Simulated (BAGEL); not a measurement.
# B2H3SClO (SMILES BSB(O)Cl): PBE0/6-31G(d) (density fitting with qzvpp-jkfit, spherical functions)

What is the energy change on altering one bond length of B2H3SClO at PBE0/6-31G* (density fitting with qzvpp-jkfit, spherical functions)? 

The calculation is run with BAGEL 1.2.2.

3 further runs of the same task are left out: 3 set aside as unsound or not needed.

### 1 Starting point

B2H3SClO: 8 atoms, total charge 0, spin state singlet. As SMILES, `BSB(O)Cl`. Geometry: relaxed at PBE0-D4/def2-TZVP. This is one conformer, not always the lowest.

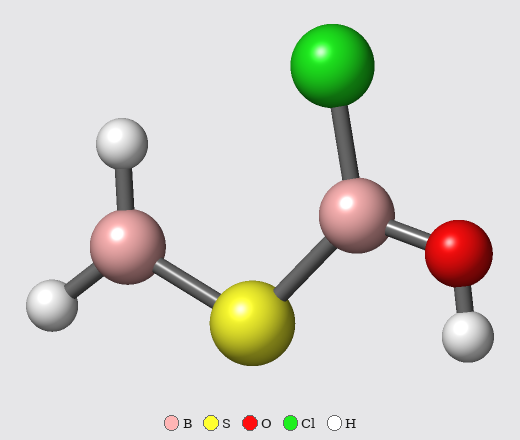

Viewed from a chosen angle; boron pink, sulfur yellow, oxygen red, chlorine green, hydrogen white.

### 2 The energy at PBE0/6-31G(d) (density fitting with qzvpp-jkfit, spherical functions)

Contents of calc.json:

```json
{ "bagel" : [

{
  "title" : "molecule",
  "basis" : "6-31gs.json",
  "df_basis" : "qzvpp-jkfit",
  "angstrom" : true,
  "geometry" : [
    { "atom" : "B", "xyz" : [      -0.692400,       0.046900,       1.667900 ] },
    { "atom" : "S", "xyz" : [      -1.023900,       0.057700,      -0.080400 ] },
    { "atom" : "B", "xyz" : [       0.593700,      -0.049400,      -0.954900 ] },
    { "atom" : "O", "xyz" : [       0.593200,      -0.057300,      -2.300500 ] },
    { "atom" : "Cl", "xyz" : [       2.142800,      -0.141200,      -0.151500 ] },
    { "atom" : "H", "xyz" : [       0.415800,      -0.020700,       2.088900 ] },
    { "atom" : "H", "xyz" : [      -1.653800,       0.111600,       2.368200 ] },
    { "atom" : "H", "xyz" : [      -0.283200,      -0.004800,      -2.693500 ] }
  ]
},

{
  "title" : "ks",
  "xc_func" : "pbe0"
},

{
  "title" : "print",
  "file" : "orbitals.molden",
  "orbitals" : true
}

]}
```

The basis set 6-31G* is read from a file made from the Basis Set Exchange's data (not shown).

Launch:

```bash
BAGEL_NUM_THREADS=1 BAGEL calc.json > calc.out
```

Log:

```text
* using 1 threads per process

  ===============================================================
  ===============================================================

  *** Geometry ***

  { "atom" : "B", "xyz" : [     -1.308446,      0.088628,      3.151874 ] },
  { "atom" : "S", "xyz" : [     -1.934891,      0.109037,     -0.151934 ] },
  { "atom" : "B", "xyz" : [      1.121930,     -0.093352,     -1.804499 ] },
  { "atom" : "O", "xyz" : [      1.120986,     -0.108281,     -4.347315 ] },
  { "atom" : "Cl", "xyz" : [      4.049305,     -0.266829,     -0.286294 ] },
  { "atom" : "H", "xyz" : [      0.785748,     -0.039117,      3.947449 ] },
  { "atom" : "H", "xyz" : [     -3.125229,      0.210893,      4.475249 ] },
  { "atom" : "H", "xyz" : [     -0.535170,     -0.009071,     -5.089977 ] },

  Number of auxiliary basis functions:      537

  Since a DF basis is specified, we compute 2- and 3-index integrals:
    o Being stored without compression. Storage requirement is 0.030 GB

  Number of basis functions:       84
  Number of electrons      :       54

    * METHOD: MOLECULE                             0.27

  *** Kohn-Sham DFT ***

    * Removing 15623 points whose weight is below 1.00e-10
    * Grid points: 103625

  === Nuclear Repulsion ===
   240.3213891421

       - DIIS with orbital gradients will be used.

  === KS iteration (pbe0 / 6-31gs.json) ===
      0       -957.38119416          0.11998441           0.38
      1       -911.94015257          0.18923341           0.36
      2       -905.65889496          0.15827201           0.36
      3       -938.61991096          0.15193061           0.37
      4       -976.31570221          0.09034255           0.37
      5       -984.68959258          0.01124646           0.37
      6       -984.72683556          0.00612480           0.37
      7       -984.75185996          0.00342391           0.37
      8       -984.76005107          0.00087888           0.36
      9       -984.76046324          0.00029470           0.36
     10       -984.76053096          0.00003950           0.36
     11       -984.76053255          0.00000839           0.36
     12       -984.76053261          0.00000322           0.36
     13       -984.76053262          0.00000129           0.36
     14       -984.76053262          0.00000050           0.36
     15       -984.76053262          0.00000020           0.36
     16       -984.76053262          0.00000006           0.37
     17       -984.76053262          0.00000002           0.37
     18       -984.76053262          0.00000001           0.36
    * SCF iteration converged.

    * Permanent dipole moment:
           (    0.552437,    -0.032124,     0.354317) a.u.

    * METHOD: KS                                   7.39

    * METHOD: PRINT                                0.01

  ===============================================================
```

It took 8.1 s on 1 thread of Arm Neoverse V2, shared host; peak memory 0.44 GiB.

### 3 The distorted shape at the same level

Contents of dft.json:

```json
{ "bagel": [

{
  "title": "molecule",
  "basis": "6-31gs.json",
  "df_basis": "qzvpp-jkfit",
  "angstrom": true,
  "geometry": [
    { "atom": "B", "xyz": [      -0.692250,       0.049270,       2.071570 ] },
    { "atom": "S", "xyz": [      -1.023750,       0.060070,       0.323270 ] },
    { "atom": "B", "xyz": [       0.593850,      -0.047030,      -0.551230 ] },
    { "atom": "O", "xyz": [       0.593200,      -0.057300,      -2.300500 ] },
    { "atom": "Cl", "xyz": [       2.142950,      -0.138830,       0.252170 ] },
    { "atom": "H", "xyz": [       0.415950,      -0.018330,       2.492570 ] },
    { "atom": "H", "xyz": [      -1.653650,       0.113970,       2.771870 ] },
    { "atom": "H", "xyz": [      -0.283200,      -0.004800,      -2.693500 ] }
  ]
},

{ "title": "ks", "xc_func": "pbe0" },

{ "title": "print", "file": "orbitals.molden", "orbitals": true }

]}
```

The basis set 6-31G* is read from a file made from the Basis Set Exchange's data (not shown).

Launch:

```bash
BAGEL_NUM_THREADS=1 BAGEL dft.json > dft.out
```

Log:

```text
* using 1 threads per process

  ===============================================================
  ===============================================================

  *** Geometry ***

  { "atom" : "B", "xyz" : [     -1.308163,      0.093107,      3.914700 ] },
  { "atom" : "S", "xyz" : [     -1.934607,      0.113516,      0.610892 ] },
  { "atom" : "B", "xyz" : [      1.122214,     -0.088874,     -1.041674 ] },
  { "atom" : "O", "xyz" : [      1.120986,     -0.108281,     -4.347315 ] },
  { "atom" : "Cl", "xyz" : [      4.049589,     -0.262351,      0.476532 ] },
  { "atom" : "H", "xyz" : [      0.786032,     -0.034639,      4.710275 ] },
  { "atom" : "H", "xyz" : [     -3.124946,      0.215372,      5.238075 ] },
  { "atom" : "H", "xyz" : [     -0.535170,     -0.009071,     -5.089977 ] },

  Number of auxiliary basis functions:      537

  Since a DF basis is specified, we compute 2- and 3-index integrals:
    o Being stored without compression. Storage requirement is 0.030 GB

  Number of basis functions:       84
  Number of electrons      :       54

    * METHOD: MOLECULE                             0.27

  *** Kohn-Sham DFT ***

    * Removing 15018 points whose weight is below 1.00e-10
    * Grid points: 104230

  === Nuclear Repulsion ===
   229.5143812044

       - DIIS with orbital gradients will be used.

  === KS iteration (pbe0 / 6-31gs.json) ===
      0       -939.66815070          0.10756773           0.38
      1       -934.63975122          0.13885325           0.37
      2       -918.20027347          0.12830400           0.37
      3       -959.88222674          0.11496146           0.37
      4       -979.42244090          0.06857819           0.37
      5       -975.78085371          0.08897079           0.36
      6       -984.29634070          0.02355098           0.37
      7       -984.49865827          0.01414791           0.36
      8       -984.67672599          0.00465981           0.37
      9       -984.69150845          0.00149925           0.36
     10       -984.69267518          0.00064757           0.36
     11       -984.69291298          0.00025000           0.36
     12       -984.69295278          0.00003140           0.37
     13       -984.69295322          0.00001680           0.36
     14       -984.69295344          0.00000753           0.36
     15       -984.69295348          0.00000164           0.36
     16       -984.69295348          0.00000064           0.36
     17       -984.69295348          0.00000031           0.36
     18       -984.69295348          0.00000012           0.37
     19       -984.69295348          0.00000004           0.37
     20       -984.69295348          0.00000002           0.36
     21       -984.69295348          0.00000001           0.36
    * SCF iteration converged.

    * Permanent dipole moment:
           (    0.516240,    -0.034385,    -0.389647) a.u.

    * METHOD: KS                                   8.49

    * METHOD: PRINT                                0.01

  ===============================================================
```

Wall time 9 s (1 thread of Arm Neoverse V2, shared host); peak memory 0.44 GiB.

### 4 Outcome

Level: PBE0/6-31G* (density fitting with qzvpp-jkfit, spherical functions).

```
                                                         quantity          value
                                        first shape: total energy  -984.76053 Eh
                                       first shape: dipole moment         1.67 D
                                         first shape: HOMO energy       -8.59 eV
                                         first shape: LUMO energy       -1.59 eV
                                       first shape: HOMO–LUMO gap        7.00 eV
                                    distorted shape: total energy  -984.69295 Eh
                                   distorted shape: dipole moment         1.65 D
                                     distorted shape: HOMO energy       -8.44 eV
                                     distorted shape: LUMO energy       -2.20 eV
                                   distorted shape: HOMO–LUMO gap        6.25 eV
energy change with the B3–O4 bond stretched from 1.346 to 1.749 Å       1.839 eV
```

What this shows: With the B3–O4 bond stretched from 1.346 to 1.749 Å the energy rises by 1.84 eV (42 kcal/mol). The first shape isn't relaxed at this level, so the change isn't measured from a minimum.
